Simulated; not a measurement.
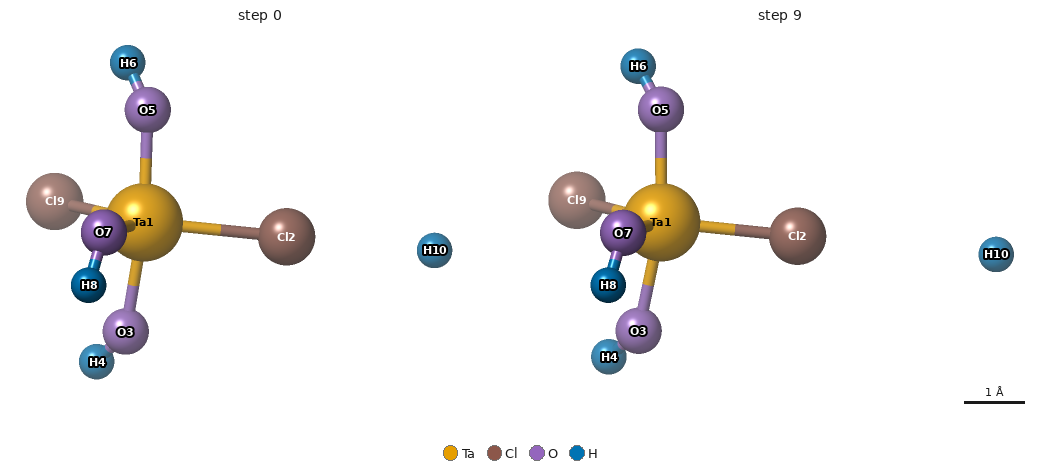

The structure of TaH₄O₃Cl₂ (multiplicity 2) before (left) and after (right) a relaxation, at one scale.

A ball-and-stick model, seen face on.

The run was meant to prepare an end point of a later path (reaction) calculation, from a guessed geometry; whether the relaxed structure still is that end point isn't judged here.

Method: UKS PBE/def2-SVP. Settings: collinear spin; force threshold 0.03 eV/Å; at most 50 steps.

Summarise the run.

The energy falls by 9.89 kJ/mol in 9 geometry steps. The largest force component goes from 1.3 to 0.016 eV/Å. The atom that moves furthest after the best rigid fit is H10 (0.71 Å). Largest moves by element: H 0.71 Å, Cl 0.15 Å, O 0.12 Å, Ta 0.05 Å. Some distances before and after: Ta1–Cl2 2.431 → 2.324 Å, Ta1–Cl9 2.395 → 2.409 Å, Ta1–O3 1.918 → 1.922 Å. Bond angles that change, for instance: Ta1–O5–H6 142.9° → 138.0°, O7–Ta1–Cl9 119.8° → 123.7°, Ta1–O3–H4 137.2° → 134.0°. Cost: 33 s on 4 threads of Arm Neoverse V2, with other jobs on the host, peak memory 0.24 GiB.

Limits of the set-up: the start holds two separate molecules, 2.6 Å apart at their closest, whose relative position is a soft coordinate and is computed without a dispersion correction.
